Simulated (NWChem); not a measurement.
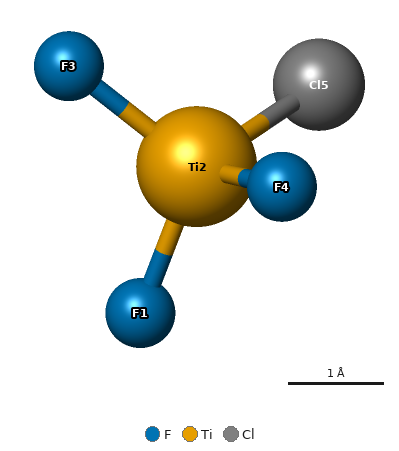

Figure 1. The structure as given in the input (ball-and-stick view, seen at a tilt; atoms are numbered from 1 in the order of the input). Sticks mark near contacts. Bond lengths as drawn: Cl–Ti 2.17 Å and F–Ti 1.74 Å.

# TiClF$_{3}$: polarizability calculation (part 1 of 3)

System: TiClF$_{3}$, SMILES [F][Ti]([F])([F])[Cl].
Method: B97-D/STO-3G, RKS, dispersion own D2 (NWChem 7.3.0).

The geometry comes from this level: PBE0-D4/def2-TZVP.

**The input**
```
start work
title "ClF3Ti B97-D"
memory total 2200 mb

geometry units angstrom noautosym nocenter
zmatrix
  F
  Ti 1 r2
  F 2 r3 1 a3
  F 2 r4 3 a4 1 d4
  Cl 2 r5 4 a5 3 d5
variables
  r2 1.736189
  r3 1.736188
  a3 109.23849
  r4 1.736158
  a4 109.23866
  d4 -119.43527
  r5 2.174953
  a5 109.70099
  d5 120.28042
end
end

basis "ao basis" spherical
* library STO-3G
end

dft
xc becke97-d
grid coarse
convergence energy 1e-08
maxiter 150
end

property
response 1 0.0428
end

task dft property
```

Run as:
```bash
nwchem work.nw > work.out
```

**Output**
```
Northwest Computational Chemistry Package (NWChem) 7.3.0
             --------------------------------------------------------

           Job information
           ---------------

    nwchem branch   = 7.3.0
    use scalapack   = T
    input           = work.nw
    prefix          = work.
    data base       = ./work.db
    status          = startup
    nproc           =        1

           Memory information
           ------------------

    heap     =     72089598 doubles =      550.0 Mbytes
    stack    =     72089595 doubles =      550.0 Mbytes
    global   =    144179200 doubles =     1100.0 Mbytes (distinct from heap & stack)
    total    =    288358393 doubles =     2200.0 Mbytes
    verify   = yes
    hardfail = no

           Directory information
           ---------------------

  0 permanent = .
  0 scratch   = .

                                NWChem Input Module
                                -------------------

                                   ClF3Ti B97-D
                                   ------------

 Scaling coordinates for geometry "geometry" by  1.889725989
 (inverse scale =  0.529177249)

                             Geometry "geometry" -> ""
                             -------------------------

 Output coordinates in angstroms (scale by  1.889725989 to convert to a.u.)

  No.       Tag          Charge          X              Y              Z
 ---- ---------------- ---------- -------------- -------------- --------------
    1 F                    9.0000     0.00000000     0.00000000     0.00000000
    2 Ti                  22.0000     0.00000000     0.00000000     1.73618900
    3 F                    9.0000     1.63923098     0.00000000     2.30826465
    4 F                    9.0000    -0.80555921     1.42759890     2.30827321
    5 Cl                  17.0000    -1.03253638    -1.76818701     2.46954012

      Atomic Mass
      -----------

      F                 18.998400
      Ti                45.948000
      Cl                34.968850

 Effective nuclear repulsion energy (a.u.)     393.1805227598

            Nuclear Dipole moment (a.u.)
            ----------------------------
        X                 Y               Z
 ---------------- ---------------- ----------------
   -18.9918831620   -32.5236754984   230.0310171946

                                Z-matrix (user)
                                --------

 Units are Angstrom for bonds and degrees for angles

      Type          Name      I     J     K     L     M      Value
      ----------- --------  ----- ----- ----- ----- ----- ----------
    1 Stretch      r2          2     1                       1.73619
    2 Stretch      r3          3     2                       1.73619
    3 Bend         a3          3     2     1               109.23849
    4 Stretch      r4          4     2                       1.73616
    5 Bend         a4          4     2     3               109.23866
    6 Torsion      d4          4     2     3     1        -119.43527
    7 Stretch      r5          5     2                       2.17495
    8 Bend         a5          5     2     4               109.70099
    9 Torsion      d5          5     2     4     3         120.28042

            XYZ format geometry
            -------------------
     5
 geometry
 F                     0.00000000     0.00000000     0.00000000
 Ti                    0.00000000     0.00000000     1.73618900
 F                     1.63923098     0.00000000     2.30826465
 F                    -0.80555921     1.42759890     2.30827321
 Cl                   -1.03253638    -1.76818701     2.46954012

 ==============================================================================
                                internuclear distances
 ------------------------------------------------------------------------------
       center one      |      center two      | atomic units |  angstroms
 ------------------------------------------------------------------------------
    2 Ti               |   1 F                |     3.28092  |     1.73619
    3 F                |   2 Ti               |     3.28092  |     1.73619
    4 F                |   2 Ti               |     3.28086  |     1.73616
    5 Cl               |   2 Ti               |     4.11007  |     2.17495
 ------------------------------------------------------------------------------
                         number of included internuclear distances:          4
 ==============================================================================

 ==============================================================================
                                 internuclear angles
 ------------------------------------------------------------------------------
        center 1       |       center 2       |       center 3       |  degrees
 ------------------------------------------------------------------------------
    1 F                |   2 Ti               |   3 F                |   109.24
    1 F                |   2 Ti               |   4 F                |   109.24
    1 F                |   2 Ti               |   5 Cl               |   109.71
    3 F                |   2 Ti               |   4 F                |   109.24
    3 F                |   2 Ti               |   5 Cl               |   109.70
    4 F                |   2 Ti               |   5 Cl               |   109.70
 ------------------------------------------------------------------------------
                            number of included internuclear angles:          6
 ==============================================================================

 Summary of "ao basis" -> "" (spherical)
 ------------------------------------------------------------------------------
       Tag                 Description            Shells   Functions and Types
 ---------------- ------------------------------  ------  ---------------------
 *                           STO-3G                   on all atoms

                              NWChem Property Module
                              ----------------------

                                   ClF3Ti B97-D

                                 NWChem DFT Module
                                 -----------------

                                   ClF3Ti B97-D

                      Basis "ao basis" -> "ao basis" (spherical)
                      -----
  [basis functions not shown]

 Summary of "ao basis" -> "ao basis" (spherical)
 ------------------------------------------------------------------------------
       Tag                 Description            Shells   Functions and Types
 ---------------- ------------------------------  ------  ---------------------
 F                           STO-3G                  3        5   2s1p
 Ti                          STO-3G                  8       18   4s3p1d
 Cl                          STO-3G                  5        9   3s2p

 Summary of "ao basis" -> "ao basis" (spherical)
 ------------------------------------------------------------------------------
       Tag                 Description            Shells   Functions and Types
 ---------------- ------------------------------  ------  ---------------------
 F                           STO-3G                  3        5   2s1p
 Ti                          STO-3G                  8       18   4s3p1d
 Cl                          STO-3G                  5        9   3s2p

  Caching 1-el integrals
  itol2e modified to match energy
  convergence criterion.
  tol_rho modified to match energy
  convergence criterion.

            General Information
            -------------------
          SCF calculation type: DFT
          Wavefunction type:  closed shell.
          No. of atoms     :     5
          No. of electrons :    66
           Alpha electrons :    33
            Beta electrons :    33
          Charge           :     0
          Spin multiplicity:     1
          Use of symmetry is: off; symmetry adaption is: off
          Maximum number of iterations: 150
          AO basis - number of functions:    42
                     number of shells:    22
          Convergence on energy requested:  1.00D-08
          Convergence on density requested:  1.00D-05
          Convergence on gradient requested:  5.00D-04

              XC Information
              --------------
                   Becke 97-D Method XC Functional
                  Becke 1997-D Exchange Functional  1.000
                Becke 1997-D Correlation Potential  1.000

             Grid Information
             ----------------
          Grid used for XC integration:  coarse
          Radial quadrature: Mura-Knowles
          Angular quadrature: Lebedev.
          Tag              B.-S. Rad. Rad. Pts. Rad. Cut. Ang. Pts.
          ---              ---------- --------- --------- ---------
          F                   0.50       35           8.0       302
          Ti                  1.40       95           7.0       302
          Cl                  1.00       70           7.0       302
          Grid pruning is: on
          Number of quadrature shells:   270
          Spatial weights used:  Erf1

          Convergence Information
          -----------------------
          Convergence aids based upon iterative change in
          total energy or number of iterations.
          Levelshifting, if invoked, occurs when the
          HOMO/LUMO gap drops below (HL_TOL):  1.00D-02
          DIIS, if invoked, will attempt to extrapolate
          using up to (NFOCK): 10 stored Fock matrices.

                    Damping( 0%)  Levelshifting(0.5)       DIIS
                  --------------- ------------------- ---------------
          dE  on:    start            ASAP                start
          dE off:    2 iters        150 iters           150 iters

      Screening Tolerance Information
      -------------------------------
          Density screening/tol_rho:  1.00D-11
          AO Gaussian exp screening on grid/accAOfunc:  18
          CD Gaussian exp screening on grid/accCDfunc:  20
          XC Gaussian exp screening on grid/accXCfunc:  20
          Schwarz screening/accCoul:  1.00D-09

      Dispersion Parameters
      ---------------------

          s6 scale factor :        1.250000000000
              vdW contrib :       -0.004175488724

      Superposition of Atomic Density Guess
      -------------------------------------

 Sum of atomic energies:       -1588.09735473

      Non-variational initial energy
      ------------------------------

 Total energy =   -1587.793156
 1-e energy   =   -2979.785266
 2-e energy   =     998.811587
 HOMO         =      -0.379416
 LUMO         =       0.293177

   Time after variat. SCF:      0.1
   Time prior to 1st pass:      0.1

 Grid_pts file          = ./work.gridpts.0
 Record size in doubles =  12289        No. of grid_pts per rec  =   3070
 Max. records in memory =     31        Max. recs in file   = *********

           Memory utilization after 1st SCF pass:
           Heap Space remaining (MW):       38.15            38152054
          Stack Space remaining (MW):       72.09            72089212

   convergence    iter        energy       DeltaE   RMS-Dens  Diis-err    time
 ---------------- ----- ----------------- --------- --------- ---------  ------
 d= 0,ls=0.0,diis     1  -1591.2565735335 -1.98D+03  1.27D-01  2.03D+00     0.3
 d= 0,ls=0.0,diis     2  -1584.7793426621  6.48D+00  9.27D-02  5.41D+01     0.5
 d= 0,ls=0.0,diis     3  -1591.6134483695 -6.83D+00  1.66D-02  6.16D-01     0.7
 d= 0,ls=0.0,diis     4  -1591.6900691328 -7.66D-02  6.37D-03  1.04D-01     0.9
 d= 0,ls=0.0,diis     5  -1591.7055182737 -1.54D-02  1.76D-03  7.19D-03     1.0
  Resetting Diis
 d= 0,ls=0.0,diis     6  -1591.7066503425 -1.13D-03  8.26D-05  1.65D-05     1.2
 d= 0,ls=0.0,diis     7  -1591.7066524550 -2.11D-06  8.55D-05  1.71D-06     1.4
 d= 0,ls=0.0,diis     8  -1591.7066510506  1.40D-06  6.06D-05  1.07D-05     1.6
 d= 0,ls=0.0,diis     9  -1591.7066527222 -1.67D-06  4.30D-06  2.03D-08     1.8
 d= 0,ls=0.0,diis    10  -1591.7066527249 -2.73D-09  1.51D-06  4.89D-09     2.0

         Total DFT energy =    -1591.706652724909
      One electron energy =    -2978.650696402644
           Coulomb energy =     1095.440892437633
    Exchange-Corr. energy =     -101.673196030983
 Nuclear repulsion energy =      393.180522759810

    Dispersion correction =       -0.004175488724

 Numeric. integr. density =       65.999881151875

     Total iterative time =      1.8s

                       DFT Final Molecular Orbital Analysis
                       ------------------------------------

 Vector    1  Occ=2.000000D+00  E=-1.761043D+02
              MO Center= -6.3D-08, -1.1D-07,  1.7D+00, r^2= 1.9D-03
   Bfn.  Coefficient  Atom+Function         Bfn.  Coefficient  Atom+Function
  ----- ------------  ---------------      ----- ------------  ---------------
     6      0.992117  2 Ti s

 Vector    2  Occ=2.000000D+00  E=-9.956116D+01
              MO Center= -1.0D+00, -1.8D+00,  2.5D+00, r^2= 3.2D-03
   Bfn.  Coefficient  Atom+Function         Bfn.  Coefficient  Atom+Function
  ----- ------------  ---------------      ----- ------------  ---------------
    34      0.994218  5 Cl s

 Vector    3  Occ=2.000000D+00  E=-2.403669D+01
              MO Center= -3.6D-01,  1.0D+00,  2.0D+00, r^2= 1.8D+00
   Bfn.  Coefficient  Atom+Function         Bfn.  Coefficient  Atom+Function
  ----- ------------  ---------------      ----- ------------  ---------------
    29      0.843147  4 F  s                  1     -0.382983  1 F  s
    24     -0.361306  3 F  s

 Vector    4  Occ=2.000000D+00  E=-2.403668D+01
              MO Center=  8.3D-01,  2.9D-04,  1.2D+00, r^2= 2.0D+00
   Bfn.  Coefficient  Atom+Function         Bfn.  Coefficient  Atom+Function
  ----- ------------  ---------------      ----- ------------  ---------------
    24     -0.707212  3 F  s                  1      0.698401  1 F  s

 Vector    5  Occ=2.000000D+00  E=-2.403658D+01
              MO Center=  3.7D-01,  4.0D-01,  1.5D+00, r^2= 2.7D+00
   Bfn.  Coefficient  Atom+Function         Bfn.  Coefficient  Atom+Function
  ----- ------------  ---------------      ----- ------------  ---------------
    24      0.597883  3 F  s                  1      0.594740  1 F  s
    29      0.526362  4 F  s

 Vector    6  Occ=2.000000D+00  E=-1.946843D+01
              MO Center=  4.9D-05,  8.4D-05,  1.7D+00, r^2= 3.4D-02
   Bfn.  Coefficient  Atom+Function         Bfn.  Coefficient  Atom+Function
  ----- ------------  ---------------      ----- ------------  ---------------
     7      1.048399  2 Ti s                  6     -0.409593  2 Ti s
    11      0.078295  2 Ti s                 15     -0.027472  2 Ti s

 Vector    7  Occ=2.000000D+00  E=-1.660043D+01
              MO Center= -3.3D-05, -5.7D-05,  1.7D+00, r^2= 2.9D-02
   Bfn.  Coefficient  Atom+Function         Bfn.  Coefficient  Atom+Function
  ----- ------------  ---------------      ----- ------------  ---------------
     9      0.802526  2 Ti py                 8      0.468599  2 Ti px
    10     -0.332760  2 Ti pz                13      0.032674  2 Ti py

 Vector    8  Occ=2.000000D+00  E=-1.659995D+01
              MO Center= -2.6D-06, -2.4D-05,  1.7D+00, r^2= 2.9D-02
   Bfn.  Coefficient  Atom+Function         Bfn.  Coefficient  Atom+Function
  ----- ------------  ---------------      ----- ------------  ---------------
     8      0.799453  2 Ti px                 9     -0.546399  2 Ti py
    10     -0.191960  2 Ti pz                12      0.032294  2 Ti px

 Vector    9  Occ=2.000000D+00  E=-1.659995D+01
              MO Center= -1.2D-05, -1.0D-06,  1.7D+00, r^2= 2.9D-02
   Bfn.  Coefficient  Atom+Function         Bfn.  Coefficient  Atom+Function
  ----- ------------  ---------------      ----- ------------  ---------------
    10      0.909357  2 Ti pz                 8      0.340262  2 Ti px
     9      0.178375  2 Ti py                14      0.036733  2 Ti pz

 Vector   10  Occ=2.000000D+00  E=-8.976972D+00
              MO Center= -1.0D+00, -1.8D+00,  2.5D+00, r^2= 6.2D-02
   Bfn.  Coefficient  Atom+Function         Bfn.  Coefficient  Atom+Function
  ----- ------------  ---------------      ----- ------------  ---------------
    35      1.050990  5 Cl s                 34     -0.376859  5 Cl s
    39      0.058002  5 Cl s

 Vector   11  Occ=2.000000D+00  E=-6.839218D+00
              MO Center= -1.0D+00, -1.8D+00,  2.5D+00, r^2= 5.8D-02
   Bfn.  Coefficient  Atom+Function         Bfn.  Coefficient  Atom+Function
  ----- ------------  ---------------      ----- ------------  ---------------
    37      0.802324  5 Cl py                36      0.468515  5 Cl px
    38     -0.332774  5 Cl pz                41      0.043877  5 Cl py
    40      0.025622  5 Cl px
```

Time and hardware: the NWChem run behind this (5 atoms in its input) needed 5.7 s of wall time on one thread of AMD EPYC 9R45 (Zen 5). The host was shared, so the time is rough.
